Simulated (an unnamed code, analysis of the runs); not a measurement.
# Scatterers in a linear C chain, part 4 of 5

Which defect blocks the current most, and in which spin?

unnamed code; DFT PBE, plane waves, PAW; relaxation of a chain's period (the session's first sound run).

So far, conductance of the junction (G₀): step 5 (transmission between the leads, 20 atoms, spin none) 1.84; step 7 (transmission, 16 atoms, spin none) 1.99.

### 8. Conductance and thermopower from T(E), 16 atoms

This step: Landauer integrals over the computed T(E), interpolated linearly between its energies (analysis of the runs above).

Numbers from this step:

| Item | Value |
| --- | --- |
| conductance at 300 K, interpolated from T(E) | 1.988 G₀ |
| thermopower at 300 K | 0.03300 μV/K |
| Lorenz number over L0 | 0.9994 |

T(E) held rigid; rough near sharp steps of T(E). Table of conductance at 300 K by shift of the leads' level:

```
shift of the leads' level (eV)  conductance at 300 K (G₀)
                          -1.6                       1.99
                          -1.4                       1.99
                          -1.2                       1.99
                          -1.0                       1.99
                          -0.8                       1.99
                          -0.6                       1.99
                          -0.4                       1.99
                          -0.2                       1.99
                           0.0                       1.99
                           0.2                       1.99
                           0.4                       1.98
                           0.6                       1.98
                           0.8                       1.97
                           1.0                       1.97
                           1.2                       1.96
                           1.4                       1.95
                           1.6                       1.95
```

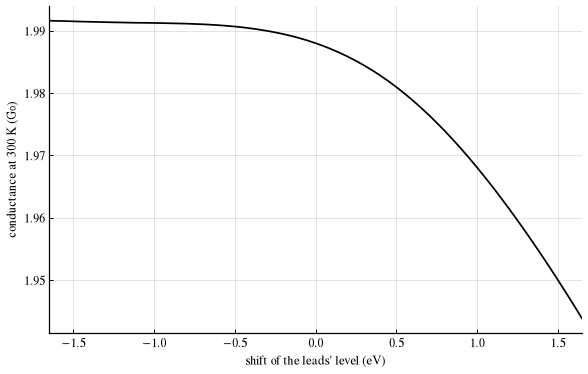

Conductance at 300 K, plotted against shift of the leads' level.

T(E) held rigid; rough near sharp steps of T(E). The thermopower at 300 K by shift of the leads' level:

```
shift of the leads' level (eV)  thermopower at 300 K (μV/K)
                         -1.50                      0.00267
                         -1.25                      0.00186
                         -1.00                      0.00139
                         -0.75                      0.00374
                         -0.50                      0.00934
                         -0.25                       0.0189
                          0.00                       0.0330
                          0.25                       0.0514
                          0.50                       0.0732
                          0.75                       0.0959
                          1.00                        0.117
                          1.25                        0.135
                          1.50                        0.151
```

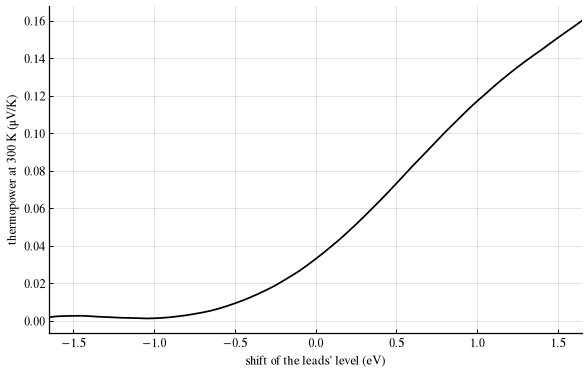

Thermopower at 300 K, plotted against shift of the leads' level.

The two levels move by half the bias each and T(E) is held rigid. Current from the zero-bias T(E) against bias:

```
bias (V)  current from the zero-bias T(E) (μA)
   0.000                                     0
   0.100                                  15.4
   0.200                                  30.8
   0.300                                  46.2
   0.400                                  61.6
   0.500                                  77.0
   0.600                                  92.4
   0.700                                   108
   0.800                                   123
   0.900                                   139
   1.000                                   154
   1.100                                   169
   1.200                                   185
   1.300                                   200
   1.400                                   215
   1.500                                   231
   1.600                                   246
   1.700                                   262
   1.800                                   277
   1.900                                   292
   2.000                                   308
```

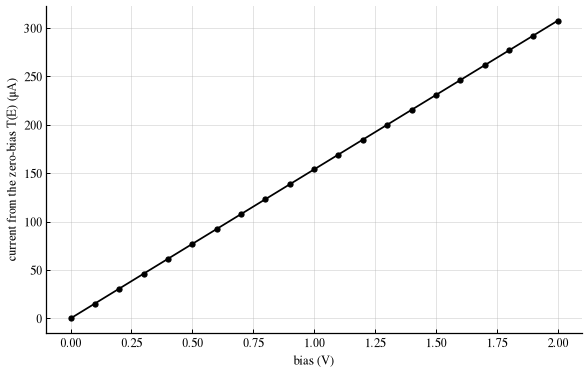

Current from the zero-bias T(E), plotted against bias.

The thermopower is 0.0330 μV/K. The Lorenz ratio is 1.00, where the Wiedemann-Franz law gives 1. Moving the level by up to 0.1 eV either way gives 0.027 to 0.040 μV/K.

### 9. Relaxation of the scattering region, 17 atoms, spin collinear, defect N placed at the side, top site

This step: DFT PBE, plane waves, PAW; relaxation of a junction in a chain, ends held (unnamed code).

System of this step: linear C chain, N placed at the side, top site. The cell holds 17 atoms: 16 C and 1 N. Its edges and angles: a = 7.500 Å, b = 7.500 Å, c = 20.520 Å, α = 90.0°, β = 90.0°, γ = 90.0°. Regions: held atoms, 7 atoms (7 C); free atoms, 10 atoms (9 C and 1 N). Vacuum lies along a and b. The structure's axis is c.

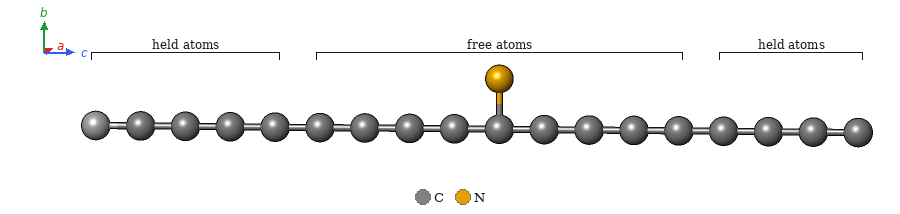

The cell of this step (carbon grey, nitrogen orange). Some periodic images of atoms are drawn too.

10 atoms at the defect are free to relax, while 7 stay where the perfect chain has them, so that the ends still repeat as a lead.

Contents of input.yaml:

```yaml
crystal:
  lattice:
    - [7.5, 0.0, 0.0]
    - [0.0, 7.5, 0.0]
    - [0.0, 0.0, 20.5202488107]
  atoms:
    - { symbol: C, position: [0.5, 0.5, 0.0] }
    - { symbol: C, position: [0.5, 0.5, 0.0625] }
    - { symbol: C, position: [0.5, 0.5, 0.125] }
    - { symbol: C, position: [0.5, 0.5, 0.1875] }
    - { symbol: C, position: [0.5, 0.5, 0.25] }
    - { symbol: C, position: [0.5, 0.5, 0.3125] }
    - { symbol: C, position: [0.5, 0.5, 0.375] }
    - { symbol: C, position: [0.5, 0.5, 0.4375] }
    - { symbol: C, position: [0.5, 0.5, 0.5] }
    - { symbol: C, position: [0.5, 0.5, 0.5625] }
    - { symbol: C, position: [0.5, 0.5, 0.625] }
    - { symbol: C, position: [0.5, 0.5, 0.6875] }
    - { symbol: C, position: [0.5, 0.5, 0.75] }
    - { symbol: C, position: [0.5, 0.5, 0.8125] }
    - { symbol: C, position: [0.5, 0.5, 0.875] }
    - { symbol: C, position: [0.5, 0.5, 0.9375] }
    - { symbol: "N", position: [0.5, 0.69012, 0.5], spin: 0.3 }
magnetization:
  spin_polarized: true
kpoints:
  mp_grid: { grid: [1, 1, 3] }
scf:
  occupations: { method: fermi_dirac, width: 0.05 }
hamiltonian:
  xc: pbe
relax:
  constraints: [{ sites: [0, 1, 2, 3, 13, 14, 15] }]
  f_tol: 0.03
  max_steps: 40
```

Started as:

```console
> dft run input.yaml --threads 4 --pin off --max-ram 8192MiB --backend cpu --events-out ev --progress --plain --runs-dir out
```

Numbers of over 12 decimals in the logs are rounded to 6 here.

Log:

```text
[...]
Crystal: 17 atoms, lattice volume = 1154.264 Å³
Basis set: ecut = 420 eV, 22613 PW (Γ), exchange–correlation on 108×108×288 points (8 copies of the dense FFT grid, shifted against one another)
Bands: 52, of which v1, the nominal top of the filled ones, is band 35 counted from 1 (34 counted from 0)
Symmetry: 4 space group operations
[...]
k-points: 2 of 3
[...]
Starting moments: Σ|m| = 0.3 μB on 1 of 17 sites
[...]
SCF iter   1: F=—  HF=-4391.080406 eV  |F-HF|=—  |Δ(HF+E_count)|=         —  Δρ=2.63e-2 (↑2.63e-2 ↓2.63e-2)  dr2=3.50e1  dr2_m=1.11e-2  M=0.249 μB ∫|m|=0.358 μB  β_m=0.30  ethr=3.10e-3  ⟨swp⟩=8.5  Hψ=1143  notcnv=0  defer=15
[...]
spin=Collinear: Resta preconditioning applied to the charge; magnetization (m = ρ↑ − ρ↓) channel mixes plain (no charge-response kernel on spin).
SCF iter   2: F=—  HF=-4385.742791 eV  |F-HF|=—  |Δ(HF+E_count)|=    5.34e0  Δρ=2.30e-2 (↑2.12e-2 ↓2.30e-2)  dr2=5.04e1  dr2_m=2.04e-2  M=0.139 μB ∫|m|=0.176 μB  β_m=0.30  ethr=3.10e-3  ⟨swp⟩=3.0  Hψ=415  notcnv=0  defer=42
[...]
SCF iter  23: F=-4378.754846 eV  HF=-4378.754847 eV  |F-HF|=2.19e-7  |Δ(HF+E_count)|=   5.72e-7  Δρ=4.17e-6 (↑4.17e-6 ↓3.76e-6)  dr2=3.64e-7  dr2_m=1.53e-7  M=0.965 μB ∫|m|=1.801 μB  ethr=2.51e-9  ⟨swp⟩=3.0  Hψ=486  notcnv=0
SCF 1 converged in 23 iterations: F = -4378.754846 eV  dr2 = 3.64e-7
[...]
relax step   1: F+E_penalty+E_count = -4378.75484641 eV  Δ(F+E_penalty+E_count) = +0.000e0 eV  max|allowed force component| = 4.663e0 eV/Å  Δτ_max = 0.0000 Å  (23 SCF iters, dr2 threshold 2.25e-5 eV, accepted)
[...]
Starting moments: Σ|m| = 0.3 μB on 1 of 17 sites; this step starts from the density that it was given
[...]
SCF iter  13: F=-4379.035011 eV  HF=-4379.035020 eV  |F-HF|=8.27e-6  |Δ(HF+E_count)|=   5.45e-6  Δρ=1.04e-5 (↑8.00e-6 ↓1.04e-5)  dr2=9.14e-6  dr2_m=4.55e-7  M=0.978 μB ∫|m|=1.869 μB  ethr=6.92e-10  ⟨swp⟩=1.0  Hψ=648  notcnv=0
SCF 2 converged in 13 iterations: F = -4379.035011 eV  dr2 = 9.14e-6
[...]
relax step   2: F+E_penalty+E_count = -4379.03501130 eV  Δ(F+E_penalty+E_count) = -2.802e-1 eV  max|allowed force component| = 3.238e0 eV/Å  Δτ_max = 0.0585 Å  (13 SCF iters, dr2 threshold 1.00e-4 eV, accepted)
[...]
SCF iter  17: F=-4379.290904 eV  HF=-4379.290904 eV  |F-HF|=1.91e-8  |Δ(HF+E_count)|=   4.17e-6  Δρ=8.04e-6 (↑7.15e-6 ↓8.04e-6)  dr2=6.40e-7  dr2_m=5.48e-7  M=0.967 μB ∫|m|=2.011 μB  ethr=3.22e-9  ⟨swp⟩=1.0  Hψ=575  notcnv=0
SCF 3 converged in 17 iterations: F = -4379.290904 eV  dr2 = 6.40e-7
relax step   3: F+E_penalty+E_count = -4379.29090376 eV  Δ(F+E_penalty+E_count) = -2.559e-1 eV  max|allowed force component| = 3.035e0 eV/Å  Δτ_max = 0.1923 Å  (17 SCF iters, dr2 threshold 1.00e-4 eV, accepted)
[... from here on, the SCF cycles and remarks between the steps are left out ...]
relax step   4: F+E_penalty+E_count = -4379.58246567 eV  Δ(F+E_penalty+E_count) = -2.916e-1 eV  max|allowed force component| = 2.765e0 eV/Å  Δτ_max = 0.1904 Å  (16 SCF iters, dr2 threshold 1.00e-4 eV, accepted)
relax step   5: F+E_penalty+E_count = -4379.96286123 eV  Δ(F+E_penalty+E_count) = -3.804e-1 eV  max|allowed force component| = 2.186e0 eV/Å  Δτ_max = 0.1948 Å  (16 SCF iters, dr2 threshold 1.00e-4 eV, accepted)
relax step   6: F+E_penalty+E_count = -4380.32373305 eV  Δ(F+E_penalty+E_count) = -3.609e-1 eV  max|allowed force component| = 1.148e0 eV/Å  Δτ_max = 0.1914 Å  (12 SCF iters, dr2 threshold 1.00e-4 eV, accepted)
relax step   7: F+E_penalty+E_count = -4380.38687807 eV  Δ(F+E_penalty+E_count) = -6.315e-2 eV  max|allowed force component| = 4.587e-1 eV/Å  Δτ_max = 0.1110 Å  (10 SCF iters, dr2 threshold 1.00e-4 eV, accepted)
relax step   8: F+E_penalty+E_count = -4380.40056884 eV  Δ(F+E_penalty+E_count) = -1.369e-2 eV  max|allowed force component| = 1.755e-1 eV/Å  Δτ_max = 0.1239 Å  (10 SCF iters, dr2 threshold 3.36e-5 eV, accepted)
relax step   9: F+E_penalty+E_count = -4380.40407478 eV  Δ(F+E_penalty+E_count) = -3.506e-3 eV  max|allowed force component| = 3.105e-1 eV/Å  Δτ_max = 0.0451 Å  (11 SCF iters, dr2 threshold 4.51e-6 eV, accepted)
relax step  10: F+E_penalty+E_count = -4380.40529598 eV  Δ(F+E_penalty+E_count) = -1.221e-3 eV  max|allowed force component| = 5.509e-2 eV/Å  Δτ_max = 0.0202 Å  (9 SCF iters, dr2 threshold 1.41e-5 eV, accepted)
SCF iter   1: F=—  HF=-4380.406078 eV  |F-HF|=—  |Δ(HF+E_count)|=         —  Δρ=2.88e-4 (↑2.88e-4 ↓2.46e-4)  dr2=1.47e-3  dr2_m=1.22e-4  M=0.981 μB ∫|m|=3.578 μB  β_m=0.30  ethr=2.33e-5  ⟨swp⟩=2.2  Hψ=447  notcnv=0  defer=42
[...]
SCF iter  10: F=-4380.405449 eV  HF=-4380.405449 eV  |F-HF|=6.67e-10  |Δ(HF+E_count)|=   5.93e-9  Δρ=4.66e-7 (↑4.42e-7 ↓4.66e-7)  dr2=1.39e-9  dr2_m=1.95e-9  M=0.981 μB ∫|m|=3.577 μB  ethr=3.28e-11  ⟨swp⟩=2.0  Hψ=591  notcnv=0
SCF 11 converged in 10 iterations: F = -4380.405449 eV  dr2 = 1.39e-9
relax step  11: F+E_penalty+E_count = -4380.40544874 eV  Δ(F+E_penalty+E_count) = -1.528e-4 eV  max|allowed force component| = 2.298e-2 eV/Å  Δτ_max = 0.0069 Å  (10 SCF iters, accepted)
SCF converged after 10 iterations
Magnetization: 0.9811 μB (34.9906 up, 34.0094 down)
Absolute magnetization: 3.5823 μB (∫|ρ↑−ρ↓|, with the PAW one-centre terms)
[...]
Per-site moments (μB) at R_I (Å): [(-0.047590, 0.529038), (0.097809, 0.529038), (-0.046451, 0.529038), (0.101177, 0.529038), (-0.042139, 0.521138), (0.092097, 0.521138), (-0.036978, 0.514555), (0.070194, 0.514555), (-0.00209371, 0.529317), (0.070194, 0.514555), (-0.036978, 0.514555), (0.092097, 0.521138), (-0.042139, 0.521138), (0.101177, 0.529038), (-0.046451, 0.529038), (0.097809, 0.529038), (-0.214642, 0.529317)]
Free energy (F): -4380.405449 eV
[...]
Internal energy: -4380.399871 eV  (E = F + TS)
E sigma→0 (E₀):  -4380.402660 eV
Entropy (-TS):   -0.005578 eV (-0.328 meV/atom)
Fermi energy:    -3.848871 eV
[...]
--- Forces (eV/Å), atoms counted from 1 ---
  atom   1  C      0.00000000     0.00263083     0.00000000
  atom   2  C      0.00000000    -0.01306597    -0.52620184
  atom   3  C      0.00000000    -0.03414867     1.16920277
  atom   4  C      0.00000000     0.04314512    -0.46397745
  atom   5  C      0.00000000     0.00448181    -0.00938885
  atom   6  C      0.00000000    -0.00442495    -0.00736210
  atom   7  C      0.00000000    -0.00393655    -0.01563852
  atom   8  C      0.00000000     0.00837101     0.02297840
  atom   9  C      0.00000000    -0.01060085     0.00000000
  atom  10  C     -0.00000000     0.00837101    -0.02297840
  atom  11  C      0.00000000    -0.00393655     0.01563852
  atom  12  C      0.00000000    -0.00442495     0.00736210
  atom  13  C      0.00000000     0.00448181     0.00938885
  atom  14  C      0.00000000     0.04314512     0.46397745
  atom  15  C      0.00000000    -0.03414867    -1.16920277
  atom  16  C      0.00000000    -0.01306597     0.52620184
  atom  17  N      0.00000000     0.00713968     0.00000000
  max |Σ_I F_I| component: 1.33e-5 eV/Å
--- Relaxed structure (11 steps of the walk, 11 accepted, 0 SCFs on fresh bases) ---
  F+E_penalty+E_count = -4380.40544874 eV   max|allowed force component| = 2.298e-2 eV/Å
  atoms:
    - { symbol: C, position: [0.5, 0.5, 0.0] }
    - { symbol: C, position: [0.5, 0.5, 0.0625] }
    - { symbol: C, position: [0.5, 0.5, 0.125] }
    - { symbol: C, position: [0.5, 0.5, 0.1875] }
    - { symbol: C, position: [0.5, 0.506506, 0.251006] }
    - { symbol: C, position: [0.5, 0.517853, 0.312433] }
    - { symbol: C, position: [0.5, 0.538838, 0.376348] }
    - { symbol: C, position: [0.5, 0.556413, 0.436797] }
    - { symbol: C, position: [0.5, 0.636263, 0.5] }
    - { symbol: C, position: [0.5, 0.556413, 0.563203] }
    - { symbol: C, position: [0.5, 0.538838, 0.623652] }
    - { symbol: C, position: [0.5, 0.517853, 0.687567] }
    - { symbol: C, position: [0.5, 0.506506, 0.748994] }
    - { symbol: C, position: [0.5, 0.5, 0.812500] }
    - { symbol: C, position: [0.5, 0.5, 0.875] }
    - { symbol: C, position: [0.5, 0.5, 0.937500] }
    - { symbol: N, position: [0.5, 0.807356, 0.5] }
```

Run time: 2.3 min. Hardware: 4 threads of Arm Neoverse V1, shared host; peak memory 1.5 GiB.

The steps of the relaxation:

```
step  energy less that of the first step (eV)  largest force component (eV/Å)
   1                                   0.0000                          4.6629
   2                                  -0.2802                          3.2378
   3                                  -0.5361                          3.0350
   4                                  -0.8276                          2.7654
   5                                  -1.2080                          2.1860
   6                                  -1.5689                          1.1483
   7                                  -1.6320                          0.4587
   8                                  -1.6457                          0.1755
   9                                  -1.6492                          0.3105
  10                                  -1.6505                          0.0551
  11                                  -1.6506                          0.0230
```

Forces are held to the 4 operations that the run works with; a distortion that breaks them can't arise in this run.

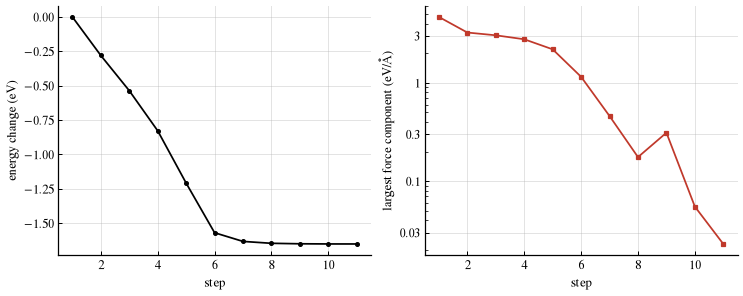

Energy and largest force along the relaxation.

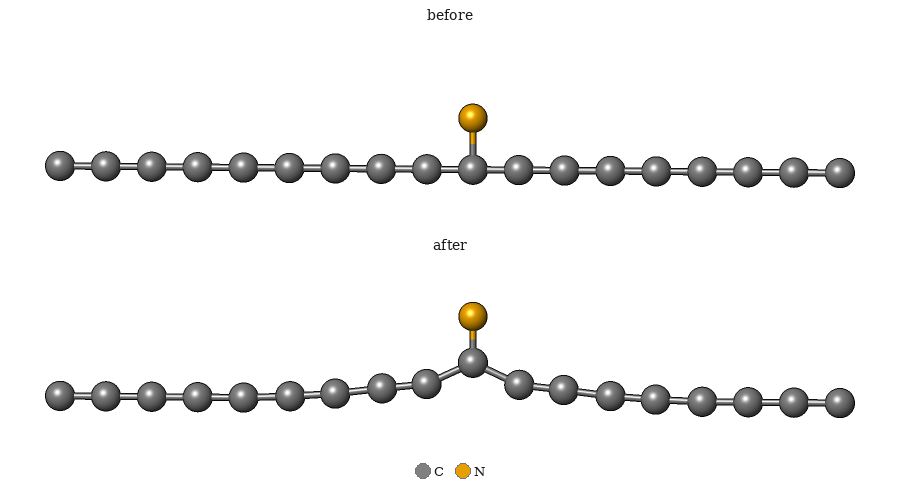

The structure before and after the relaxation, drawn at the same scale.

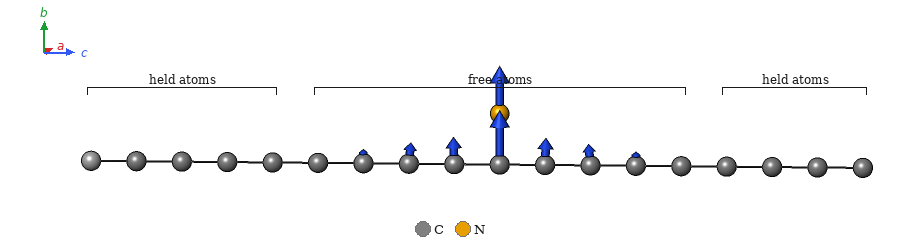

Displacements in the relaxation, exaggerated; the longest in the cell stands for 1.02 Å. Some periodic images of atoms are drawn too.

The atoms that moved most (Å):

```
atom     dx     dy      dz  length
  C9  0.000  1.022   0.000   1.022
 N17  0.000  0.879   0.000   0.879
 C10  0.000  0.423   0.014   0.423
  C8  0.000  0.423  -0.014   0.423
  C7  0.000  0.291   0.028   0.293
 C11  0.000  0.291  -0.028   0.293
 C12  0.000  0.134   0.001   0.134
  C6  0.000  0.134  -0.001   0.134
```

This step gave:

```yaml
energy_at_zero_smearing: -4380.4027 eV
total_moment: 0.9811 μB
absolute_moment: 3.582 μB
```

Site moment by atom:

```
atom  site moment (μB)
  C1            -0.048
  C2             0.098
  C3            -0.046
  C4             0.101
  C5            -0.042
  C6             0.092
  C7            -0.037
  C8             0.070
  C9            -0.002
 C10             0.070
 C11            -0.037
 C12             0.092
 C13            -0.042
 C14             0.101
 C15            -0.046
 C16             0.098
 N17            -0.215
```

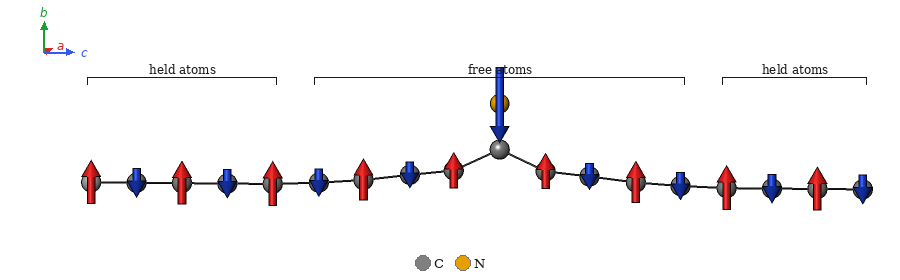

Site moment as arrows, the longest 0.215 μB. Up and down stand for the sign. Arrows give size and sign along the axis of quantisation, drawn up and down the page. Each arrow also spans its atom, so small moments look longer than they are. The two directions have two colours. Some periodic images of atoms are drawn too.

The largest force component on a free atom ends at 0.023 eV/Å, under the limit of 0.03. N ends nearest to C at 1.28 Å; its sphere holds -0.21 μB. 1 atom of the wire itself, hydrogen apart, moved by over 0.45 Å, up to 1.02 Å.

[end of part 4 of 5]

[Logs are printed without paths, hosts, clocks, repeated set-up lines and the standing remarks that a program may print on its own settings, such as how far it seeks lower states.]

[Hosts, paths, dates, database ids (printed as entryN), source tags and the programs' standing remarks are cut or masked in the printed files.]
